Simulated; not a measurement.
# CH5BO2: molecular dynamics (part 1 of 3)

System: CH5BO2.
Method: RKS BHLYP-D4/def2-SVP.

It belongs to a series of runs on one base structure; here: dynamics from the start. Figures and captions count atoms from 1; the log counts them from 0 in places.

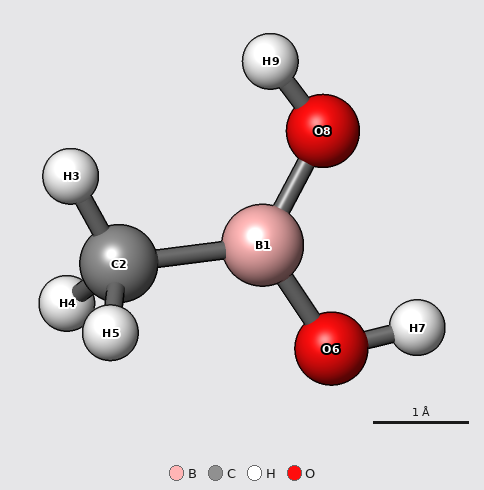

Fig. 1: The structure as given in the input (ball-and-stick view, seen at a tilt; atoms are numbered from 1 in the order of the input). Bond lengths as drawn: B–C 1.57 Å, B–O 1.35 to 1.36 Å, C–H 1.09 Å and H–O 0.95 to 0.96 Å.

Key numbers:

```tsv
quantity	value
outcome	finished
mean temperature over the second half	98 K
trajectory	300 steps, 150 fs
ensemble	nve
temperature in the input	200.0 K
time step	0.5 fs
potential energy (last step)	−5884.8071 eV
mean-field energy (last step)	−5884.6790 eV
largest force (length of the vector) (last step)	1.361 eV/Å
hardware	1 thread of Intel Xeon (Sapphire Rapids), 64 GiB of memory available, shared host
wall time	8.8 min
peak memory	0.16 GiB
```

Remarks:

So short a trajectory is not equilibrated.

Input file:
```yaml
crystal:
  periodic: [false, false, false]
  atoms:
    - { symbol: B, position_ang: [0.102793, -0.259516, 0.072576] }
    - { symbol: C, position_ang: [-0.060619, -0.012388, 1.617865] }
    - { symbol: H, position_ang: [-1.09444, -0.048109, 1.972365] }
    - { symbol: H, position_ang: [0.514223, -0.760062, 2.174171] }
    - { symbol: H, position_ang: [0.35887, 0.962191, 1.886632] }
    - { symbol: O, position_ang: [1.340238, -0.184988, -0.468651] }
    - { symbol: H, position_ang: [1.334748, -0.353734, -1.408811] }
    - { symbol: O, position_ang: [-0.928705, -0.550561, -0.765694] }
    - { symbol: H, position_ang: [-1.777009, -0.591433, -0.335352] }
basis:
  gaussian: { orbitals: def2-SVP }
hamiltonian:
  xc: { name: BHLYP }
  dispersion: d4
md:
  timestep: 0.5
  n_steps: 300
  ensemble: nve
  temperature: 200.0
  initial_velocities: maxwell_boltzmann
  seed: 887990
  masses: [{ species: H, mass: 3.016 }]
```

Command:
```bash
dft run input.yaml --threads 1 --pin off --max-ram 2048MiB --backend cpu --events-out ev --progress --plain --runs-dir out
```

Log:
```
Engine: dft, x86_64-unknown-linux-gnu
Functional definition: BHLYP
  parameter a = 0.5
  exchange = (1 - a)*b88_x + a*exact_x
  correlation = lyp_c
884 factors; integrals over basis functions are off by at most 4.0e-4 eV
mean field evaluation 1: about -5878.3740 eV, gradient 5.8e1 eV
mean field evaluation 2: about -5879.4060 eV, gradient 5.5e1 eV
mean field evaluation 4: about -5884.7561 eV, gradient 1.4e0 eV
mean field evaluation 8: about -5884.7613 eV, gradient 2.2e-2 eV
mean field -5884.76129056 eV, -216.2609885938 hartree, gradient 1.7e-5 eV, S^2 0.000000; 0 other end points of the search recorded, 0 dependent functions left out
the calculation of the forces begins
reference -5884.76142692 eV, -216.2609936049 hartree; 16, 16 occupied and 65, 65 virtual orbitals, 884 factors
md step     0: t =     0.00 fs  T =   200.0 K  F+E_penalty+E_count = -5884.88956054 eV  E_kin = 0.180964 eV  conserved = -5884.70859654 eV  (23 SCF iters)
these checks for a lower state are left out or cut short: starts, cluster_reference, orbital_swaps, neighbouring_geometries, increment
884 factors; integrals over basis functions are off by at most 4.0e-4 eV
mean field evaluation 16: about -5884.7583 eV, gradient 9.2e-4 eV
mean field -5884.75928477 eV, -216.2609148820 hartree, gradient 3.1e-5 eV, S^2 0.000000; 0 other end points of the search recorded, 0 dependent functions left out
the calculation of the forces begins
reference -5884.75942112 eV, -216.2609198930 hartree; 16, 16 occupied and 65, 65 virtual orbitals, 884 factors
md step     1: t =     0.50 fs  T =   197.8 K  F+E_penalty+E_count = -5884.88754125 eV  E_kin = 0.178964 eV  conserved = -5884.70857726 eV  (26 SCF iters)
[... from here on the SCF iterations and repeated set-up lines of each step are left out, up to the last step ...]
md step     2: t =     1.00 fs  T =   191.5 K  F+E_penalty+E_count = -5884.88179879 eV  E_kin = 0.173268 eV  conserved = -5884.70853083 eV  (26 SCF iters)
md step     3: t =     1.50 fs  T =   181.9 K  F+E_penalty+E_count = -5884.87305050 eV  E_kin = 0.164586 eV  conserved = -5884.70846438 eV  (26 SCF iters)
md step     4: t =     2.00 fs  T =   170.1 K  F+E_penalty+E_count = -5884.86233096 eV  E_kin = 0.153942 eV  conserved = -5884.70838861 eV  (26 SCF iters)
md step     5: t =     2.50 fs  T =   157.5 K  F+E_penalty+E_count = -5884.85082443 eV  E_kin = 0.142509 eV  conserved = -5884.70831577 eV  (26 SCF iters)
md step     6: t =     3.00 fs  T =   145.2 K  F+E_penalty+E_count = -5884.83967275 eV  E_kin = 0.131416 eV  conserved = -5884.70825717 eV  (25 SCF iters)
md step     7: t =     3.50 fs  T =   134.4 K  F+E_penalty+E_count = -5884.82979737 eV  E_kin = 0.121576 eV  conserved = -5884.70822114 eV  (25 SCF iters)
md step     8: t =     4.00 fs  T =   125.5 K  F+E_penalty+E_count = -5884.82177033 eV  E_kin = 0.113559 eV  conserved = -5884.70821094 eV  (25 SCF iters)
md step     9: t =     4.50 fs  T =   118.8 K  F+E_penalty+E_count = -5884.81576062 eV  E_kin = 0.107536 eV  conserved = -5884.70822474 eV  (26 SCF iters)
md step    10: t =     5.00 fs  T =   114.2 K  F+E_penalty+E_count = -5884.81156085 eV  E_kin = 0.103304 eV  conserved = -5884.70825639 eV  (25 SCF iters)
md step    11: t =     5.50 fs  T =   110.9 K  F+E_penalty+E_count = -5884.80868232 eV  E_kin = 0.100385 eV  conserved = -5884.70829696 eV  (26 SCF iters)
md step    12: t =     6.00 fs  T =   108.5 K  F+E_penalty+E_count = -5884.80649182 eV  E_kin = 0.098155 eV  conserved = -5884.70833725 eV  (27 SCF iters)
md step    13: t =     6.50 fs  T =   106.1 K  F+E_penalty+E_count = -5884.80435660 eV  E_kin = 0.095987 eV  conserved = -5884.70836933 eV  (25 SCF iters)
md step    14: t =     7.00 fs  T =   103.2 K  F+E_penalty+E_count = -5884.80176859 eV  E_kin = 0.093381 eV  conserved = -5884.70838802 eV  (25 SCF iters)
md step    15: t =     7.50 fs  T =    99.5 K  F+E_penalty+E_count = -5884.79842752 eV  E_kin = 0.090036 eV  conserved = -5884.70839128 eV  (25 SCF iters)
md step    16: t =     8.00 fs  T =    94.9 K  F+E_penalty+E_count = -5884.79427459 eV  E_kin = 0.085895 eV  conserved = -5884.70838004 eV  (26 SCF iters)
md step    17: t =     8.50 fs  T =    89.7 K  F+E_penalty+E_count = -5884.78947943 eV  E_kin = 0.081122 eV  conserved = -5884.70835755 eV  (26 SCF iters)
md step    18: t =     9.00 fs  T =    84.1 K  F+E_penalty+E_count = -5884.78439055 eV  E_kin = 0.076062 eV  conserved = -5884.70832841 eV  (25 SCF iters)
md step    19: t =     9.50 fs  T =    78.7 K  F+E_penalty+E_count = -5884.77946296 eV  E_kin = 0.071165 eV  conserved = -5884.70829782 eV  (22 SCF iters)
md step    20: t =    10.00 fs  T =    73.9 K  F+E_penalty+E_count = -5884.77517696 eV  E_kin = 0.066906 eV  conserved = -5884.70827048 eV  (23 SCF iters)
md step    21: t =    10.50 fs  T =    70.4 K  F+E_penalty+E_count = -5884.77196174 eV  E_kin = 0.063711 eV  conserved = -5884.70825044 eV  (23 SCF iters)
md step    22: t =    11.00 fs  T =    68.4 K  F+E_penalty+E_count = -5884.77013249 eV  E_kin = 0.061892 eV  conserved = -5884.70824023 eV  (23 SCF iters)
md step    23: t =    11.50 fs  T =    68.1 K  F+E_penalty+E_count = -5884.76984976 eV  E_kin = 0.061609 eV  conserved = -5884.70824079 eV  (24 SCF iters)
md step    24: t =    12.00 fs  T =    69.5 K  F+E_penalty+E_count = -5884.77110463 eV  E_kin = 0.062853 eV  conserved = -5884.70825141 eV  (24 SCF iters)
md step    25: t =    12.50 fs  T =    72.3 K  F+E_penalty+E_count = -5884.77373020 eV  E_kin = 0.065460 eV  conserved = -5884.70826989 eV  (24 SCF iters)
md step    26: t =    13.00 fs  T =    76.4 K  F+E_penalty+E_count = -5884.77743615 eV  E_kin = 0.069143 eV  conserved = -5884.70829308 eV  (27 SCF iters)
md step    27: t =    13.50 fs  T =    81.3 K  F+E_penalty+E_count = -5884.78185824 eV  E_kin = 0.073541 eV  conserved = -5884.70831757 eV  (27 SCF iters)
md step    28: t =    14.00 fs  T =    86.5 K  F+E_penalty+E_count = -5884.78661213 eV  E_kin = 0.078272 eV  conserved = -5884.70834040 eV  (26 SCF iters)
md step    29: t =    14.50 fs  T =    91.7 K  F+E_penalty+E_count = -5884.79133952 eV  E_kin = 0.082980 eV  conserved = -5884.70835973 eV  (26 SCF iters)
md step    30: t =    15.00 fs  T =    96.6 K  F+E_penalty+E_count = -5884.79573765 eV  E_kin = 0.087363 eV  conserved = -5884.70837500 eV  (26 SCF iters)
md step    31: t =    15.50 fs  T =   100.8 K  F+E_penalty+E_count = -5884.79956846 eV  E_kin = 0.091182 eV  conserved = -5884.70838664 eV  (26 SCF iters)
md step    32: t =    16.00 fs  T =   104.2 K  F+E_penalty+E_count = -5884.80265239 eV  E_kin = 0.094257 eV  conserved = -5884.70839566 eV  (25 SCF iters)
md step    33: t =    16.50 fs  T =   106.6 K  F+E_penalty+E_count = -5884.80485555 eV  E_kin = 0.096453 eV  conserved = -5884.70840240 eV  (26 SCF iters)
md step    34: t =    17.00 fs  T =   108.0 K  F+E_penalty+E_count = -5884.80608413 eV  E_kin = 0.097678 eV  conserved = -5884.70840626 eV  (26 SCF iters)
md step    35: t =    17.50 fs  T =   108.2 K  F+E_penalty+E_count = -5884.80629282 eV  E_kin = 0.097887 eV  conserved = -5884.70840587 eV  (26 SCF iters)
md step    36: t =    18.00 fs  T =   107.3 K  F+E_penalty+E_count = -5884.80550610 eV  E_kin = 0.097107 eV  conserved = -5884.70839945 eV  (26 SCF iters)
md step    37: t =    18.50 fs  T =   105.5 K  F+E_penalty+E_count = -5884.80384328 eV  E_kin = 0.095457 eV  conserved = -5884.70838606 eV  (26 SCF iters)
md step    38: t =    19.00 fs  T =   103.0 K  F+E_penalty+E_count = -5884.80153132 eV  E_kin = 0.093165 eV  conserved = -5884.70836641 eV  (25 SCF iters)
md step    39: t =    19.50 fs  T =   100.1 K  F+E_penalty+E_count = -5884.79889250 eV  E_kin = 0.090549 eV  conserved = -5884.70834319 eV  (26 SCF iters)
md step    40: t =    20.00 fs  T =    97.2 K  F+E_penalty+E_count = -5884.79630212 eV  E_kin = 0.087982 eV  conserved = -5884.70832061 eV  (26 SCF iters)
md step    41: t =    20.50 fs  T =    94.8 K  F+E_penalty+E_count = -5884.79412302 eV  E_kin = 0.085820 eV  conserved = -5884.70830338 eV  (26 SCF iters)
md step    42: t =    21.00 fs  T =    93.2 K  F+E_penalty+E_count = -5884.79263281 eV  E_kin = 0.084337 eV  conserved = -5884.70829544 eV  (27 SCF iters)
md step    43: t =    21.50 fs  T =    92.5 K  F+E_penalty+E_count = -5884.79196274 eV  E_kin = 0.083664 eV  conserved = -5884.70829874 eV  (27 SCF iters)
md step    44: t =    22.00 fs  T =    92.6 K  F+E_penalty+E_count = -5884.79206496 eV  E_kin = 0.083752 eV  conserved = -5884.70831315 eV  (25 SCF iters)
md step    45: t =    22.50 fs  T =    93.3 K  F+E_penalty+E_count = -5884.79271396 eV  E_kin = 0.084378 eV  conserved = -5884.70833637 eV  (25 SCF iters)
md step    46: t =    23.00 fs  T =    94.1 K  F+E_penalty+E_count = -5884.79354145 eV  E_kin = 0.085177 eV  conserved = -5884.70836466 eV  (26 SCF iters)
md step    47: t =    23.50 fs  T =    94.7 K  F+E_penalty+E_count = -5884.79409485 eV  E_kin = 0.085701 eV  conserved = -5884.70839354 eV  (25 SCF iters)
md step    48: t =    24.00 fs  T =    94.5 K  F+E_penalty+E_count = -5884.79390793 eV  E_kin = 0.085489 eV  conserved = -5884.70841856 eV  (26 SCF iters)
md step    49: t =    24.50 fs  T =    93.0 K  F+E_penalty+E_count = -5884.79257268 eV  E_kin = 0.084137 eV  conserved = -5884.70843574 eV  (26 SCF iters)
md step    50: t =    25.00 fs  T =    89.9 K  F+E_penalty+E_count = -5884.78980437 eV  E_kin = 0.081362 eV  conserved = -5884.70844188 eV  (25 SCF iters)
md step    51: t =    25.50 fs  T =    85.2 K  F+E_penalty+E_count = -5884.78549476 eV  E_kin = 0.077060 eV  conserved = -5884.70843478 eV  (25 SCF iters)
md step    52: t =    26.00 fs  T =    78.8 K  F+E_penalty+E_count = -5884.77974903 eV  E_kin = 0.071336 eV  conserved = -5884.70841337 eV  (25 SCF iters)
md step    53: t =    26.50 fs  T =    71.3 K  F+E_penalty+E_count = -5884.77290245 eV  E_kin = 0.064524 eV  conserved = -5884.70837830 eV  (25 SCF iters)
md step    54: t =    27.00 fs  T =    63.2 K  F+E_penalty+E_count = -5884.76551004 eV  E_kin = 0.057178 eV  conserved = -5884.70833216 eV  (26 SCF iters)
md step    55: t =    27.50 fs  T =    55.3 K  F+E_penalty+E_count = -5884.75830401 eV  E_kin = 0.050024 eV  conserved = -5884.70827979 eV  (22 SCF iters)
md step    56: t =    28.00 fs  T =    48.5 K  F+E_penalty+E_count = -5884.75211544 eV  E_kin = 0.043887 eV  conserved = -5884.70822805 eV  (22 SCF iters)
md step    57: t =    28.50 fs  T =    43.7 K  F+E_penalty+E_count = -5884.74776358 eV  E_kin = 0.039578 eV  conserved = -5884.70818518 eV  (22 SCF iters)
md step    58: t =    29.00 fs  T =    41.7 K  F+E_penalty+E_count = -5884.74592519 eV  E_kin = 0.037766 eV  conserved = -5884.70815932 eV  (22 SCF iters)
md step    59: t =    29.50 fs  T =    42.9 K  F+E_penalty+E_count = -5884.74700609 eV  E_kin = 0.038849 eV  conserved = -5884.70815680 eV  (25 SCF iters)
md step    60: t =    30.00 fs  T =    47.4 K  F+E_penalty+E_count = -5884.75104251 eV  E_kin = 0.042862 eV  conserved = -5884.70818037 eV  (22 SCF iters)
md step    61: t =    30.50 fs  T =    54.6 K  F+E_penalty+E_count = -5884.75765885 eV  E_kin = 0.049431 eV  conserved = -5884.70822815 eV  (22 SCF iters)
md step    62: t =    31.00 fs  T =    63.9 K  F+E_penalty+E_count = -5884.76609790 eV  E_kin = 0.057804 eV  conserved = -5884.70829361 eV  (22 SCF iters)
md step    63: t =    31.50 fs  T =    74.0 K  F+E_penalty+E_count = -5884.77532414 eV  E_kin = 0.066957 eV  conserved = -5884.70836674 eV  (23 SCF iters)
md step    64: t =    32.00 fs  T =    83.7 K  F+E_penalty+E_count = -5884.78418239 eV  E_kin = 0.075747 eV  conserved = -5884.70843578 eV  (26 SCF iters)
md step    65: t =    32.50 fs  T =    91.8 K  F+E_penalty+E_count = -5884.79158267 eV  E_kin = 0.083093 eV  conserved = -5884.70848970 eV  (25 SCF iters)
md step    66: t =    33.00 fs  T =    97.4 K  F+E_penalty+E_count = -5884.79667511 eV  E_kin = 0.088155 eV  conserved = -5884.70851999 eV  (26 SCF iters)
md step    67: t =    33.50 fs  T =   100.0 K  F+E_penalty+E_count = -5884.79898405 eV  E_kin = 0.090462 eV  conserved = -5884.70852221 eV  (26 SCF iters)
md step    68: t =    34.00 fs  T =    99.4 K  F+E_penalty+E_count = -5884.79847863 eV  E_kin = 0.089982 eV  conserved = -5884.70849651 eV  (26 SCF iters)
md step    69: t =    34.50 fs  T =    96.3 K  F+E_penalty+E_count = -5884.79556986 eV  E_kin = 0.087122 eV  conserved = -5884.70844759 eV  (26 SCF iters)
md step    70: t =    35.00 fs  T =    91.3 K  F+E_penalty+E_count = -5884.79103616 eV  E_kin = 0.082652 eV  conserved = -5884.70838380 eV  (25 SCF iters)
md step    71: t =    35.50 fs  T =    85.7 K  F+E_penalty+E_count = -5884.78589042 eV  E_kin = 0.077575 eV  conserved = -5884.70831587 eV  (23 SCF iters)
md step    72: t =    36.00 fs  T =    80.6 K  F+E_penalty+E_count = -5884.78120986 eV  E_kin = 0.072955 eV  conserved = -5884.70825512 eV  (23 SCF iters)
md step    73: t =    36.50 fs  T =    77.1 K  F+E_penalty+E_count = -5884.77795685 eV  E_kin = 0.069745 eV  conserved = -5884.70821158 eV  (23 SCF iters)
md step    74: t =    37.00 fs  T =    75.8 K  F+E_penalty+E_count = -5884.77682073 eV  E_kin = 0.068629 eV  conserved = -5884.70819215 eV  (22 SCF iters)
md step    75: t =    37.50 fs  T =    77.3 K  F+E_penalty+E_count = -5884.77810915 eV  E_kin = 0.069910 eV  conserved = -5884.70819932 eV  (22 SCF iters)
md step    76: t =    38.00 fs  T =    81.2 K  F+E_penalty+E_count = -5884.78170876 eV  E_kin = 0.073478 eV  conserved = -5884.70823073 eV  (22 SCF iters)
md step    77: t =    38.50 fs  T =    87.1 K  F+E_penalty+E_count = -5884.78712283 eV  E_kin = 0.078843 eV  conserved = -5884.70827957 eV  (23 SCF iters)
md step    78: t =    39.00 fs  T =    94.2 K  F+E_penalty+E_count = -5884.79357803 eV  E_kin = 0.085242 eV  conserved = -5884.70833604 eV  (23 SCF iters)
md step    79: t =    39.50 fs  T =   101.4 K  F+E_penalty+E_count = -5884.80017865 eV  E_kin = 0.091789 eV  conserved = -5884.70838935 eV  (26 SCF iters)
md step    80: t =    40.00 fs  T =   107.9 K  F+E_penalty+E_count = -5884.80607721 eV  E_kin = 0.097648 eV  conserved = -5884.70842964 eV  (25 SCF iters)
md step    81: t =    40.50 fs  T =   112.9 K  F+E_penalty+E_count = -5884.81062842 eV  E_kin = 0.102178 eV  conserved = -5884.70845018 eV  (26 SCF iters)
md step    82: t =    41.00 fs  T =   116.1 K  F+E_penalty+E_count = -5884.81349620 eV  E_kin = 0.105048 eV  conserved = -5884.70844838 eV  (25 SCF iters)
md step    83: t =    41.50 fs  T =   117.4 K  F+E_penalty+E_count = -5884.81469540 eV  E_kin = 0.106269 eV  conserved = -5884.70842631 eV  (25 SCF iters)
md step    84: t =    42.00 fs  T =   117.3 K  F+E_penalty+E_count = -5884.81456205 eV  E_kin = 0.106172 eV  conserved = -5884.70838967 eV  (26 SCF iters)
md step    85: t =    42.50 fs  T =   116.4 K  F+E_penalty+E_count = -5884.81366375 eV  E_kin = 0.105317 eV  conserved = -5884.70834669 eV  (26 SCF iters)
md step    86: t =    43.00 fs  T =   115.3 K  F+E_penalty+E_count = -5884.81267139 eV  E_kin = 0.104365 eV  conserved = -5884.70830603 eV  (25 SCF iters)
md step    87: t =    43.50 fs  T =   114.9 K  F+E_penalty+E_count = -5884.81222359 eV  E_kin = 0.103949 eV  conserved = -5884.70827508 eV  (26 SCF iters)
md step    88: t =    44.00 fs  T =   115.6 K  F+E_penalty+E_count = -5884.81281178 eV  E_kin = 0.104554 eV  conserved = -5884.70825819 eV  (25 SCF iters)
md step    89: t =    44.50 fs  T =   117.6 K  F+E_penalty+E_count = -5884.81470847 eV  E_kin = 0.106452 eV  conserved = -5884.70825668 eV  (25 SCF iters)
md step    90: t =    45.00 fs  T =   121.2 K  F+E_penalty+E_count = -5884.81794500 eV  E_kin = 0.109676 eV  conserved = -5884.70826900 eV  (25 SCF iters)
md step    91: t =    45.50 fs  T =   126.0 K  F+E_penalty+E_count = -5884.82233449 eV  E_kin = 0.114043 eV  conserved = -5884.70829169 eV  (25 SCF iters)
md step    92: t =    46.00 fs  T =   131.7 K  F+E_penalty+E_count = -5884.82752526 eV  E_kin = 0.119205 eV  conserved = -5884.70832033 eV  (26 SCF iters)
md step    93: t =    46.50 fs  T =   137.8 K  F+E_penalty+E_count = -5884.83306862 eV  E_kin = 0.124718 eV  conserved = -5884.70835080 eV  (25 SCF iters)
md step    94: t =    47.00 fs  T =   143.8 K  F+E_penalty+E_count = -5884.83848502 eV  E_kin = 0.130105 eV  conserved = -5884.70837963 eV  (25 SCF iters)
md step    95: t =    47.50 fs  T =   149.1 K  F+E_penalty+E_count = -5884.84332015 eV  E_kin = 0.134916 eV  conserved = -5884.70840421 eV  (25 SCF iters)
md step    96: t =    48.00 fs  T =   153.4 K  F+E_penalty+E_count = -5884.84718698 eV  E_kin = 0.138764 eV  conserved = -5884.70842283 eV  (25 SCF iters)
md step    97: t =    48.50 fs  T =   156.2 K  F+E_penalty+E_count = -5884.84979389 eV  E_kin = 0.141359 eV  conserved = -5884.70843442 eV  (26 SCF iters)
md step    98: t =    49.00 fs  T =   157.5 K  F+E_penalty+E_count = -5884.85096138 eV  E_kin = 0.142523 eV  conserved = -5884.70843848 eV  (25 SCF iters)
md step    99: t =    49.50 fs  T =   157.2 K  F+E_penalty+E_count = -5884.85062957 eV  E_kin = 0.142195 eV  conserved = -5884.70843501 eV  (25 SCF iters)
md step   100: t =    50.00 fs  T =   155.2 K  F+E_penalty+E_count = -5884.84885741 eV  E_kin = 0.140433 eV  conserved = -5884.70842441 eV  (25 SCF iters)
md step   101: t =    50.50 fs  T =   151.9 K  F+E_penalty+E_count = -5884.84581443 eV  E_kin = 0.137407 eV  conserved = -5884.70840787 eV  (25 SCF iters)
md step   102: t =    51.00 fs  T =   147.4 K  F+E_penalty+E_count = -5884.84176288 eV  E_kin = 0.133376 eV  conserved = -5884.70838694 eV  (25 SCF iters)
md step   103: t =    51.50 fs  T =   142.2 K  F+E_penalty+E_count = -5884.83703153 eV  E_kin = 0.128668 eV  conserved = -5884.70836386 eV  (26 SCF iters)
md step   104: t =    52.00 fs  T =   136.6 K  F+E_penalty+E_count = -5884.83198125 eV  E_kin = 0.123640 eV  conserved = -5884.70834109 eV  (25 SCF iters)
md step   105: t =    52.50 fs  T =   131.1 K  F+E_penalty+E_count = -5884.82696661 eV  E_kin = 0.118646 eV  conserved = -5884.70832107 eV  (26 SCF iters)
md step   106: t =    53.00 fs  T =   126.0 K  F+E_penalty+E_count = -5884.82229898 eV  E_kin = 0.113993 eV  conserved = -5884.70830571 eV  (25 SCF iters)
md step   107: t =    53.50 fs  T =   121.5 K  F+E_penalty+E_count = -5884.81821753 eV  E_kin = 0.109921 eV  conserved = -5884.70829608 eV  (25 SCF iters)
md step   108: t =    54.00 fs  T =   117.8 K  F+E_penalty+E_count = -5884.81487256 eV  E_kin = 0.106580 eV  conserved = -5884.70829238 eV  (25 SCF iters)
md step   109: t =    54.50 fs  T =   115.0 K  F+E_penalty+E_count = -5884.81232162 eV  E_kin = 0.104027 eV  conserved = -5884.70829414 eV  (26 SCF iters)
```
